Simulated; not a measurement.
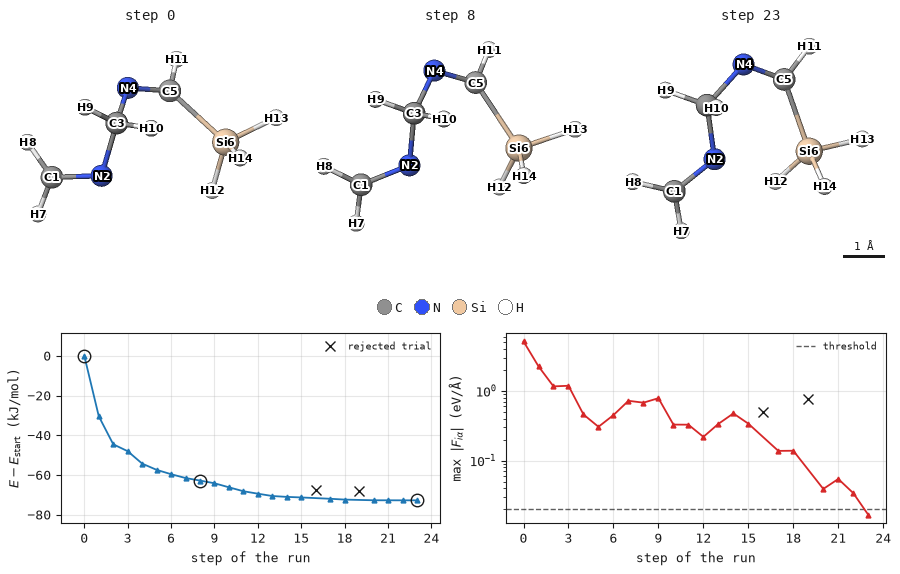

Frames of a relaxation of C₃H₈N₂Si, marked on the history of the run. A ball-and-stick model, seen at a tilt.

The run was meant to prepare an end point of a later path (hydrogen shift) calculation, from a guessed geometry; whether the relaxed structure still is that end point isn't judged here.

All numbers below come from RKS revPBE-D4/6-31G.

Input
```yaml
crystal:
  periodic: [false, false, false]
  atoms:
    - { symbol: C, position_ang: [1.0627, -2.1474, -0.6227] }
    - { symbol: "N", position_ang: [1.1789, -0.9239, -0.1563] }
    - { symbol: C, position_ang: [0.3649, -0.6807, 1.0379] }
    - { symbol: "N", position_ang: [-0.9333, -0.4957, 0.71] }
    - { symbol: C, position_ang: [-1.3961, 0.5477, 0.0756] }
    - { symbol: Si, position_ang: [-0.4364, 2.0582, -0.5168] }
    - { symbol: H, position_ang: [1.5814, -2.4022, -1.5414] }
    - { symbol: H, position_ang: [0.3809, -2.8394, -0.1948] }
    - { symbol: H, position_ang: [0.4969, -1.5039, 1.7958] }
    - { symbol: H, position_ang: [0.7979, 0.1865, 1.6143] }
    - { symbol: H, position_ang: [-2.4832, 0.6328, -0.1143] }
    - { symbol: H, position_ang: [0.1424, 1.8429, -1.862] }
    - { symbol: H, position_ang: [-1.3961, 3.2422, -0.6333] }
    - { symbol: H, position_ang: [0.6261, 2.4536, 0.4367] }
basis:
  gaussian: { orbitals: "6-31G" }
hamiltonian:
  xc: revpbe
  dispersion: d4
relax:
  f_tol: 0.02
  max_steps: 50
output:
  orbitals: {}
```

Launched with:
```bash
dft run input.yaml --threads 1 --pin off --max-ram 2048MiB --backend cpu --events-out ev --progress --plain --runs-dir out
```

Question: Describe the path.

Answer: Over 21 accepted moves (23 points after the start) the energy falls by 72.8 kJ/mol. The largest force component goes from 5.1 to 0.017 eV/Å. The line search rejected the trial steps at points 16, 19 of the run, counted from 0. The atom that moves furthest after the best rigid fit is H7 (1.16 Å). By element the largest moves are H 1.16 Å, N 0.76 Å, C 0.67 Å, Si 0.50 Å. Near-neighbour distances that change, for instance: N2–Si6 3.411 → 2.651 Å, C3–N4 1.352 → 1.475 Å, C5–Si6 1.885 → 1.952 Å, C1–H8 1.062 → 1.107 Å. Bond angles that change, for instance: H9–C3–H10 100.0° → 107.7°, C1–N2–C3 113.2° → 120.9°, C5–Si6–H13 109.0° → 102.1°. Among other motions, groups turn about N2–C3 by about 65°, C3–N4 by about 55°. From step 0 to 8: H8 moves most (0.80 Å), energy −62.8 kJ/mol. From step 8 to 23: H10 moves most (0.78 Å), energy −9.96 kJ/mol.

Run time: the revPBE-D4/6-31G relaxation behind this (14 atoms in its input) took 1.7 min of wall time on one thread of Arm Neoverse V2. The host was shared, and the program was a development build.
